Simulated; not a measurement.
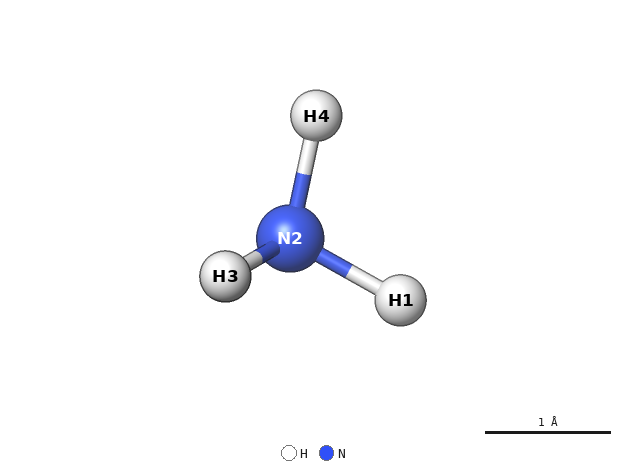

The atoms are numbered. The computed structure is the end point of a PBE0-D4/def2-TZVP optimisation.

Give these bond angles: H1–N2–H3.

```
   angle  degrees
H1–N2–H3    107.1
```

Timing: the PBE0-D4/def2-TZVP relaxation behind this (4 atoms in its input) needed 2 s of wall time on 8 threads of Intel Xeon at 2.5 GHz. The host was shared with other jobs. The program was a development build.
